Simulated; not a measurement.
# SrNi2As2: elastic constants, part 2 of 4

Aim: for SrNi2As2, find the equilibrium cell, tighten the relaxation for response calculations and get the elastic tensor.

DFT PBEsol, scalar-relativistic, plane waves, PAW. The steps go on from the part before.

## Step 3: Coarse relaxation

The input, input.yaml:

```yaml
crystal:
  lattice:
    - [-2.0687, 2.0687, 5.094]
    - [2.0687, -2.0687, 5.094]
    - [2.0687, 2.0687, -5.094]
  atoms:
    - { symbol: Sr, position: [0.0, 0.0, 0.0] }
    - { symbol: Ni, position: [0.25, 0.75, 0.5] }
    - { symbol: Ni, position: [0.75, 0.25, 0.5] }
    - { symbol: As, position: [0.62973143, 0.62973143, 0.0] }
    - { symbol: As, position: [0.37026857, 0.37026857, 0.0] }
basis:
  ecutwfc: 420
kpoints:
  mp_grid: { grid: [6, 6, 6] }
hamiltonian:
  xc: pbesol
scf:
  occupations: { method: gaussian, width: 0.1 }
output:
  forces: true
  stress: true
  eigenvalues: true
relax:
  adjacent_minimum: "off"
  f_tol: 0.05
  max_steps: 80
  cell: { stress_tol: 0.5 }
```

Run with:

```
$ dft run input.yaml --threads 2 --pin off --max-ram 5120MiB --backend cpu --events-out ev --progress --plain --runs-dir out
```

Standard output:

```text
Warning: RAYON_NUM_THREADS=2 ignored (pool sized by the plan → 2); use --threads N
basis.fft_grid_basis auto: the FFT boxes are laid along the combinations [[1, 0, 1], [0, 1, 1], [0, 0, 1]] of the cell's own vectors, 4.137, 4.137 and 5.874 Å long. The dense box has 30×30×40 points. Along the cell's own vectors, as sized, it would have 40×40×40, 1.78 times as many. Of the 16 symmetry operations that the crystal satisfies within crystal.symmetry.tolerance (time reversal apart; of a slab, those that keep its plane) the dense box along the cell's own vectors carries 16, and the one as laid loses 12 of those. basis.fft_grid_basis: typed keeps the cell's own vectors: state it where this run's energies or levels are differenced outside the engine with another run's, or held beside a run that keeps those vectors.
Engine: dft, aarch64-unknown-linux-gnu
Pseudopotentials: kind: paw
Pseudopotential: Sr, paw, valence charge 10, recommended cutoff 420 eV (normal), Sr.paw
Pseudopotential: Ni, paw, valence charge 18, recommended cutoff 420 eV (normal), Ni.paw
Pseudopotential: As, paw, valence charge 15, recommended cutoff 420 eV (normal), As.paw
Functional definition: PBEsol
  exchange = pbesol_x
  correlation = pbesol_c
Crystal: 5 atoms, lattice volume = 87.199 Å³
Basis set: ecut = 420 eV, 1677 PW (Γ), FFT grids on a1+a3, a2+a3, a3, exchange–correlation on 60×60×80 points (8 copies of the dense FFT grid, shifted against one another)
Bands: 46, of which v1, the nominal top of the filled ones, is band 38 counted from 1 (37 counted from 0)
Symmetry: 16 space group operations
Space group: I4/mmm (ITA 139), of the structure as read, at distance tolerance 4.4e-5 Å
k-points: 30 of 216
Non-local potential: Sr, projectors of the file, l = 0: 3, l = 1: 2, l = 2: 2
Non-local potential: Ni, projectors of the file, l = 0: 3, l = 1: 2, l = 2: 3, l = 3: 1
Non-local potential: As, projectors of the file, l = 0: 2, l = 1: 2, l = 2: 3, l = 3: 1
PAW form: soft (Blöchl's): semilocal exchange-correlation on the pseudo side does not see the compensation charge
PAW frozen core: Sr, regenerated for the run's functional, and the local potential with it (the file was generated under x = pbe(κ = 0.804, μ = 0.2195149727645171), c = pbe(β = 0.06672455060314922))
PAW frozen core: Ni, regenerated for the run's functional, and the local potential with it (the file was generated under x = pbe(κ = 0.804, μ = 0.2195149727645171), c = pbe(β = 0.06672455060314922))
PAW frozen core: As, regenerated for the run's functional, and the local potential with it (the file was generated under x = pbe(κ = 0.804, μ = 0.2195149727645171), c = pbe(β = 0.06672455060314922))
PAW one-centre angular grid: Sr, 110 points (default); XC on 64 Gauss nodes
PAW one-centre angular grid: Ni, 590 points (default); XC on 64 Gauss nodes
PAW one-centre angular grid: As, 590 points (default); XC on 64 Gauss nodes
Initial density: superposition of atomic densities (neutral atoms: chi_scale 0, normalization atom), corrected by the library's trained network
Initial wavefunctions: pseudopotential atomic-orbital guess
Functional: x = pbesol(κ = 0.804, μ = 0.12345679012345678), c = pbesol(β = 0.046)
SCF iter   1: F=—  HF=-24731.631057 eV  |F-HF|=—  |Δ(HF+E_count)|=         —  Δρ=9.95e-3  dr2=4.56e-2  ethr=1.77e-3  ⟨swp⟩=7.2  Hψ=5795  notcnv=0  defer=9
preconditioner: auto → Kerker (q_TF=auto, 2.666 Å⁻¹)  [metal: Δε(μ)=0.022 eV  Ē_g=9.302 eV  σ=0.100 eV  W_gap=0.13  n_scr=32 (ndim 8)  ℏωp=24.5 eV  f_vac=0.000  D(μ)=3.59/eV (n_scr^D=32)]
SCF iter   2: F=—  HF=-24731.626378 eV  |F-HF|=—  |Δ(HF+E_count)|=   4.68e-3  Δρ=3.95e-3  dr2=1.01e-2  ethr=5.99e-5  ⟨swp⟩=2.0  Hψ=2379  notcnv=0  defer=20
SCF iter   3: F=—  HF=-24731.625186 eV  |F-HF|=—  |Δ(HF+E_count)|=   1.19e-3  Δρ=6.68e-4  dr2=6.11e-4  ethr=1.33e-5  ⟨swp⟩=2.0  Hψ=1599  notcnv=0  defer=20
SCF iter   4: F=—  HF=-24731.625095 eV  |F-HF|=—  |Δ(HF+E_count)|=   9.12e-5  Δρ=3.99e-4  dr2=2.63e-4  ethr=8.03e-7  ⟨swp⟩=2.0  Hψ=2171  notcnv=0  defer=20
SCF iter   5: F=—  HF=-24731.625061 eV  |F-HF|=—  |Δ(HF+E_count)|=   3.34e-5  Δρ=1.85e-4  dr2=5.57e-5  ethr=3.46e-7  ⟨swp⟩=2.6  Hψ=2173  notcnv=0  defer=20
SCF iter   6: F=—  HF=-24731.625043 eV  |F-HF|=—  |Δ(HF+E_count)|=   1.86e-5  Δρ=5.29e-5  dr2=3.59e-6  ethr=7.32e-8  ⟨swp⟩=2.0  Hψ=2182  notcnv=0  defer=20
SCF iter   7: F=—  HF=-24731.625041 eV  |F-HF|=—  |Δ(HF+E_count)|=   1.27e-6  Δρ=6.41e-5  dr2=5.13e-6  ethr=4.72e-9  ⟨swp⟩=2.0  Hψ=2235  notcnv=0  defer=20
SCF iter   8: F=—  HF=-24731.625041 eV  |F-HF|=—  |Δ(HF+E_count)|=   6.67e-7  Δρ=2.13e-5  dr2=8.05e-7  ethr=4.72e-9  ⟨swp⟩=1.9  Hψ=1515  notcnv=0  defer=20
SCF iter   9: F=-24731.625041 eV  HF=-24731.625041 eV  |F-HF|=3.28e-8  |Δ(HF+E_count)|=   1.45e-7  Δρ=5.37e-6  dr2=3.72e-8  ethr=1.32e-10  ⟨swp⟩=8.7  Hψ=6671  notcnv=0
SCF 1 converged in 9 iterations: F = -24731.625041 eV  dr2 = 3.72e-8
relax step   1: F+E_penalty+E_count = -24731.62504058 eV  Δ(F+E_penalty+E_count) = +0.000e0 eV  max|allowed force component| = 7.957e-1 eV/Å  Δτ_max = 0.0000 Å  P = -3.673 GPa  Ω = 87.199 Å³  (9 SCF iters, dr2 threshold 1.00e-7 eV, accepted)
Crystal: 5 atoms, lattice volume = 85.503 Å³
Initial density: handed on by an earlier stage of this run
Initial wavefunctions: those handed on with the density
iter 1 solved again at ethr=5.33e-6 eV; its pass at ethr=3.10e-3 eV (dr2=4.05e-3 eV) is discarded
SCF iter   1: F=—  HF=-24731.689072 eV  |F-HF|=—  |Δ(HF+E_count)|=         —  Δρ=3.05e-3  dr2=3.96e-3  ethr=5.33e-6  ⟨swp⟩=1.3  Hψ=6460  notcnv=0
preconditioner: auto → Kerker (q_TF=auto, 2.675 Å⁻¹)  [metal: Δε(μ)=0.049 eV  Ē_g=9.446 eV  σ=0.100 eV  W_gap=0.27  n_scr=32 (ndim 8)  ℏωp=24.8 eV  f_vac=0.000  D(μ)=3.68/eV (n_scr^D=32)]
SCF iter   2: F=—  HF=-24731.688515 eV  |F-HF|=—  |Δ(HF+E_count)|=   5.56e-4  Δρ=1.37e-3  dr2=9.14e-4  ethr=5.21e-6  ⟨swp⟩=1.3  Hψ=1391  notcnv=0
SCF iter   3: F=—  HF=-24731.688287 eV  |F-HF|=—  |Δ(HF+E_count)|=   2.29e-4  Δρ=3.38e-4  dr2=9.30e-5  ethr=1.20e-6  ⟨swp⟩=2.0  Hψ=1558  notcnv=0
SCF iter   4: F=—  HF=-24731.688272 eV  |F-HF|=—  |Δ(HF+E_count)|=   1.49e-5  Δρ=1.67e-4  dr2=2.31e-5  ethr=1.22e-7  ⟨swp⟩=2.0  Hψ=1933  notcnv=0
SCF iter   5: F=—  HF=-24731.688269 eV  |F-HF|=—  |Δ(HF+E_count)|=   3.09e-6  Δρ=2.49e-5  dr2=7.06e-7  ethr=3.04e-8  ⟨swp⟩=2.8  Hψ=2293  notcnv=0
SCF iter   6: F=-24731.688268 eV  HF=-24731.688268 eV  |F-HF|=9.46e-8  |Δ(HF+E_count)|=   3.37e-7  Δρ=1.47e-5  dr2=1.61e-7  ethr=6.58e-10  ⟨swp⟩=6.9  Hψ=6451  notcnv=0
SCF 2 converged in 6 iterations: F = -24731.688268 eV  dr2 = 1.61e-7
relax step   2: F+E_penalty+E_count = -24731.68826810 eV  Δ(F+E_penalty+E_count) = -6.323e-2 eV  max|allowed force component| = 3.828e-1 eV/Å  Δτ_max = 0.0318 Å  P = -1.229 GPa  Ω = 85.503 Å³  energy of the carried Pulay correction = +2.755e-4 eV  (6 SCF iters, dr2 threshold 5.00e-7 eV, accepted)
Crystal: 5 atoms, lattice volume = 85.122 Å³
iter 1 solved again at ethr=5.56e-6 eV; its pass at ethr=3.10e-3 eV (dr2=4.22e-3 eV) is discarded
SCF iter   1: F=—  HF=-24731.705146 eV  |F-HF|=—  |Δ(HF+E_count)|=         —  Δρ=3.51e-3  dr2=5.42e-3  ethr=5.56e-6  ⟨swp⟩=2.0  Hψ=6090  notcnv=0
preconditioner: auto → Kerker (q_TF=auto, 2.677 Å⁻¹)  [metal: Δε(μ)=0.033 eV  Ē_g=9.498 eV  σ=0.100 eV  W_gap=0.18  n_scr=32 (ndim 8)  ℏωp=24.8 eV  f_vac=0.000  D(μ)=4.41/eV (n_scr^D=36)]
SCF iter   2: F=—  HF=-24731.704528 eV  |F-HF|=—  |Δ(HF+E_count)|=   6.18e-4  Δρ=1.54e-3  dr2=9.68e-4  ethr=5.56e-6  ⟨swp⟩=1.2  Hψ=1385  notcnv=0
SCF iter   3: F=—  HF=-24731.704349 eV  |F-HF|=—  |Δ(HF+E_count)|=   1.79e-4  Δρ=3.70e-4  dr2=7.08e-5  ethr=1.27e-6  ⟨swp⟩=2.8  Hψ=2147  notcnv=0
SCF iter   4: F=—  HF=-24731.704343 eV  |F-HF|=—  |Δ(HF+E_count)|=   6.16e-6  Δρ=1.00e-4  dr2=1.01e-5  ethr=9.32e-8  ⟨swp⟩=2.1  Hψ=2287  notcnv=0
SCF iter   5: F=—  HF=-24731.704342 eV  |F-HF|=—  |Δ(HF+E_count)|=   1.10e-6  Δρ=3.08e-5  dr2=1.32e-6  ethr=1.33e-8  ⟨swp⟩=2.2  Hψ=2275  notcnv=0
SCF iter   6: F=-24731.704341 eV  HF=-24731.704341 eV  |F-HF|=1.54e-7  |Δ(HF+E_count)|=   2.74e-7  Δρ=1.08e-5  dr2=1.54e-7  ethr=6.58e-10  ⟨swp⟩=6.6  Hψ=6313  notcnv=0
SCF 3 converged in 6 iterations: F = -24731.704341 eV  dr2 = 1.54e-7
relax step   3: F+E_penalty+E_count = -24731.70434124 eV  Δ(F+E_penalty+E_count) = -1.607e-2 eV  max|allowed force component| = 2.316e-2 eV/Å  Δτ_max = 0.0364 Å  P = +0.147 GPa  Ω = 85.122 Å³  energy of the carried Pulay correction = +3.381e-4 eV  (6 SCF iters, dr2 threshold 5.00e-7 eV, accepted)
Initial wavefunctions: pseudopotential atomic-orbital guess (no wavefunctions were taken with the density)
iter 1 solved again at ethr=7.49e-6 eV; its pass at ethr=3.10e-3 eV (dr2=5.69e-3 eV) is discarded
SCF iter   1: F=—  HF=-24731.703994 eV  |F-HF|=—  |Δ(HF+E_count)|=         —  Δρ=2.75e-5  dr2=5.02e-7  ethr=7.49e-6  ⟨swp⟩=2.2  Hψ=8448  notcnv=0
eigensolver tolerance schedule: the retry pair's looser diagonalisation over-reported the residual by 11344.78 of it (diagonalisation noise at an unbounded share of the residual, at the tolerance the schedule requests for it); recorded, not acted on — ethr = c·dr2/N_el stays at c = 1.0e-1
preconditioner: auto → Kerker (q_TF=auto, 2.677 Å⁻¹)  [metal: Δε(μ)=0.031 eV  Ē_g=9.503 eV  σ=0.100 eV  W_gap=0.17  n_scr=32 (ndim 8)  ℏωp=24.8 eV  f_vac=0.000  D(μ)=4.44/eV (n_scr^D=36)]
SCF iter   2: F=—  HF=-24731.704000 eV  |F-HF|=—  |Δ(HF+E_count)|=   6.39e-6  Δρ=2.49e-5  dr2=3.26e-7  ethr=6.60e-10  ⟨swp⟩=4.0  Hψ=3961  notcnv=0
SCF iter   3: F=—  HF=-24731.704000 eV  |F-HF|=—  |Δ(HF+E_count)|=   2.57e-8  Δρ=8.07e-6  dr2=4.11e-8  ethr=4.29e-10  ⟨swp⟩=1.0  Hψ=1380  notcnv=0
SCF iter   4: F=—  HF=-24731.704000 eV  |F-HF|=—  |Δ(HF+E_count)|=   8.90e-9  Δρ=2.38e-6  dr2=7.45e-9  ethr=5.41e-11  ⟨swp⟩=2.0  Hψ=1630  notcnv=0
iter 5 did not close the SCF: its close was put off for the readings that it lacked (scf_convergence_deferred on its scf_iter line)
SCF iter   5: F=-24731.704000 eV  HF=-24731.704000 eV  |F-HF|=3.58e-9  |Δ(HF+E_count)|=   1.15e-9  Δρ=1.69e-6  dr2=2.75e-9  ethr=9.80e-12  ⟨swp⟩=2.3  Hψ=2331  notcnv=0
SCF iter   6: F=-24731.704000 eV  HF=-24731.704000 eV  |F-HF|=7.28e-10  |Δ(HF+E_count)|=  7.79e-10  Δρ=6.25e-7  dr2=6.27e-10  ethr=3.62e-12  ⟨swp⟩=2.9  Hψ=5179  notcnv=0
SCF 4 converged in 6 iterations: F = -24731.704000 eV  dr2 = 6.27e-10
relax step   4: F+E_penalty+E_count = -24731.70399999 eV  Δ(F+E_penalty+E_count) = +3.413e-4 eV  max|allowed force component| = 2.307e-2 eV/Å  Δτ_max = 0.0000 Å  P = +0.149 GPa  Ω = 85.122 Å³  stress off target by 2.36e-1 GPa  SCF on the basis re-selected at this cell (its energy is not comparable with the rows above)  (6 SCF iters)
basis re-selected at this cell: Δ(F+E_penalty+E_count) = +3.413e-4 eV, ΔP = +0.002 GPa vs the last step (what re-selecting the basis moved, of the pressure what is left beyond the Pulay correction that the steps carried, after the strain that the cell walked since its last selection, with what the two solves' SCF thresholds leave and, on support functions, any second-order correction that the steps lacked; it is no measure of the basis error at this ecutwfc). This SCF's stress stands 2.36e-1 GPa from its target on what of the cell is left free (relax.cell.stress_tol is 5.00e-1 GPa) and its largest allowed force component is 2.31e-2 eV/Å (relax.f_tol is 5.00e-2 eV/Å): within both
SCF converged after 6 iterations
Free energy (F): -24731.704000 eV
Harris-Foulkes:  -24731.704000 eV  (|F-HF|=7.28e-10)
Internal energy: -24731.681819 eV  (E = F + TS)
E sigma→0 (E₀):  -24731.692909 eV
Entropy (-TS):   -0.022181 eV (-4.436 meV/atom)
Fermi energy:    13.655013 eV
--- Per-component energies (eV) ---
  E_band       = -1138.593482
  E_kinetic    = 1027.754582
  E_local      = -13329.196222  (includes V_loc(G=0)·N_el)
  E_nonlocal   = 151.921246
  E_hartree    = 6100.632655
  E_xc         = -500.762663
  E_vxc        = -542.536309  (∫ρ·V_xc dr)
  E_paw        = -9432.217698  (= ΣΔE_a)
  E_vpaw       = -647.800567  (= ΣTr[D̂ρ^β])
  E_aug_tail   = 0.000916  (compensation charges beyond the density's cutoff)
  E_ewald      = -8752.276417
  E_core_change = 2.461782  (= ΣΔE_core)
  E_smearing   = -0.022181  (= −TS)
  E_closure    = 0.000000  (closes the sum)
  Σ components = -24731.704000   (vs F -24731.704000, Δ=0.00e0)
--- Forces (eV/Å), atoms counted from 1 ---
  atom   1  Sr     0.00000000     0.00000000     0.00000000
  atom   2  Ni     0.00000000    -0.00000000     0.00000000
  atom   3  Ni     0.00000000     0.00000000     0.00000000
  atom   4  As    -0.00000000    -0.00000000     0.02307295
  atom   5  As     0.00000000    -0.00000000    -0.02307295
  max |Σ_I F_I| component: 4.77e-18 eV/Å
--- Stress (GPa, compression-positive) ---
        0.105625       0.000000       0.000000
        0.000000       0.105625      -0.000000
        0.000000       0.000000       0.235523
  P = ⅓ Tr σ = 0.1489 GPa (1.489 kbar)
--- Band table (eV; the first three rows and the last of 30) ---
  k-point 0: bands = ["-89.1553", "-89.1526", "-49.7308", "-49.7308", "-49.7285", "-49.7247", "-49.7112", "-49.7112", "-22.1912", "-22.1631", "-22.1631", "-22.1526", "-22.1526", "-22.1521", "-22.0938", "-22.0937", "-22.0844", "-22.0808", "-20.9931", "-3.1774", "-3.0934", "-3.0934", "0.4678", "3.2961", "7.5267", "9.9411", "9.9411", "10.3653", "10.3653", "10.5938", "10.8533", "11.9754", "12.1181", "12.2338", "12.3528", "12.3528", "12.8192", "14.2327", "14.6941", "14.6941", "16.6288", "16.6538", "16.8586", "18.3831", "19.3385", "19.7937"]
  k-point 1: bands = ["-89.1550", "-89.1529", "-49.7313", "-49.7280", "-49.7255", "-49.7252", "-49.7167", "-49.7108", "-22.1912", "-22.1643", "-22.1633", "-22.1529", "-22.1523", "-22.1518", "-22.0935", "-22.0932", "-22.0843", "-22.0812", "-20.9870", "-3.1986", "-3.1559", "-3.1422", "0.8782", "3.1922", "7.7763", "9.3254", "9.4826", "9.9760", "10.5120", "10.8256", "11.0153", "11.9070", "12.0461", "12.0539", "12.0846", "12.1944", "13.0129", "13.3648", "13.7571", "16.5095", "16.8198", "17.4967", "18.2268", "18.4062", "19.0514", "19.4058"]
  k-point 2: bands = ["-89.1543", "-89.1536", "-49.7324", "-49.7276", "-49.7270", "-49.7260", "-49.7148", "-49.7100", "-22.1913", "-22.1661", "-22.1637", "-22.1537", "-22.1516", "-22.1513", "-22.0930", "-22.0921", "-22.0848", "-22.0819", "-20.9750", "-3.2972", "-3.2390", "-3.1216", "1.5319", "3.0786", "7.6280", "8.2545", "9.4169", "10.0584", "10.5574", "11.1328", "11.2327", "11.6680", "11.7181", "11.8928", "12.0046", "12.0620", "12.7719", "13.0311", "13.2323", "15.3548", "17.1679", "17.7539", "18.3214", "19.0808", "19.5980", "20.2316"]
  k-point 29: bands = ["-89.1553", "-89.1526", "-49.7308", "-49.7308", "-49.7285", "-49.7247", "-49.7112", "-49.7112", "-22.1923", "-22.1651", "-22.1651", "-22.1511", "-22.1506", "-22.1506", "-22.0951", "-22.0924", "-22.0831", "-22.0821", "-20.9921", "-3.2814", "-3.0949", "-3.0949", "1.6615", "1.6849", "8.5739", "10.0161", "10.0161", "10.1311", "10.1311", "10.5886", "10.8717", "11.5329", "12.2370", "12.5211", "12.5211", "12.8192", "13.8813", "14.1392", "14.5501", "15.7615", "15.7615", "15.7822", "18.2851", "18.3426", "18.9147", "18.9147"]
--- Relaxed structure (3 steps of the walk, 3 accepted, 1 SCFs on fresh bases) ---
  F+E_penalty+E_count = -24731.70399999 eV   max|allowed force component| = 2.307e-2 eV/Å   (the final SCF, on the basis selected at the relaxed cell)
  cell:  # Å, volume = 85.1218 Å³
    - [-2.052305759708002, 2.052305759708002, 5.0523900254770755]
    - [2.052305759708002, -2.052305759708002, 5.0523900254770755]
    - [2.052305759708002, 2.052305759708002, -5.0523900254770755]
  atoms:
    - { symbol: Sr, position: [4.086509955186825e-19, 4.086509955186824e-19, -8.262497344436951e-35] }
    - { symbol: Ni, position: [0.24999999999999994, 0.7500000000000001, 0.5000000000000001] }
    - { symbol: Ni, position: [0.7500000000000001, 0.24999999999999994, 0.5000000000000001] }
    - { symbol: As, position: [0.6364272735766533, 0.6364272735766533, -1.6117688481753765e-34] }
    - { symbol: As, position: [0.3635727264233467, 0.3635727264233467, -1.6117688481753765e-34] }
```

Wall time 14 s (2 threads of Arm Neoverse V2, shared host); peak memory 0.44 GiB.

The steps of the relaxation:

```csv
step,E - E(step 1) (eV/cell),largest force component (eV/Å),pressure (GPa),volume (Å³)
1,0.0000,0.7957,-3.67,87.20
2,-0.0632,0.3828,-1.23,85.50
3,-0.0793,0.0232,0.15,85.12
4,-0.0790,0.0231,0.15,85.12
```

Step 1 is the start. Step 4 repeats the geometry before it on a plane-wave basis chosen anew for that cell, so its energy need not be comparable with the rows above.

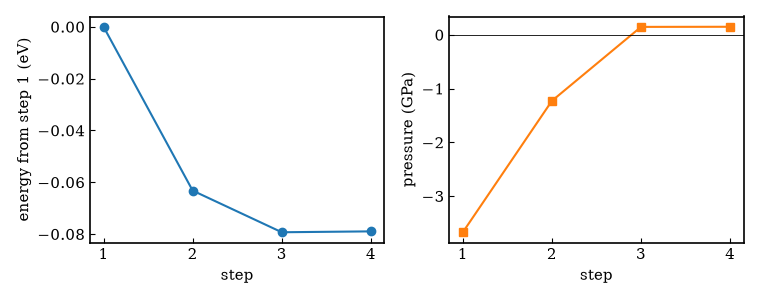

Energy and pressure along the relaxation.

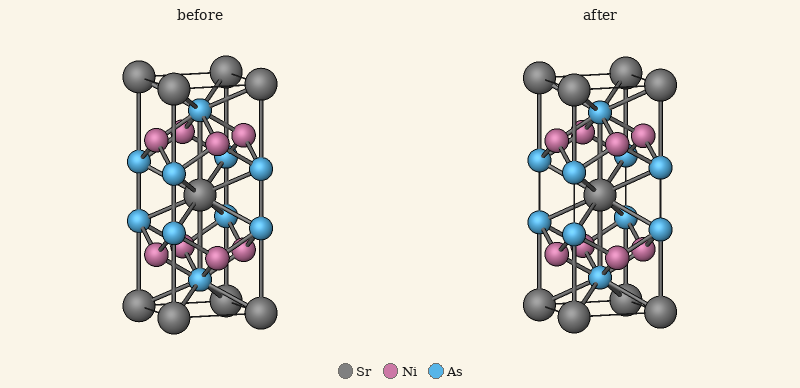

Before and after, at one scale.

Lengths and angles in the start's conventional setting:

|  | before | after | change |
| --- | --- | --- | --- |
| a (Å) | 4.137 | 4.105 | -0.8 % |
| b (Å) | 4.137 | 4.105 | -0.8 % |
| c (Å) | 10.188 | 10.105 | -0.8 % |
| volume (Å³/atom) | 17.44 | 17.02 | -2.4 % |
| shortest distance (Å) | 2.404 | 2.351 | -2.2 % |
| space group (0.01 Å) | I4/mmm | I4/mmm | same |

The run keeps the 16 symmetry operations of the start, so it could not have lowered the symmetry.

(Part 2 of 4 ends here.)
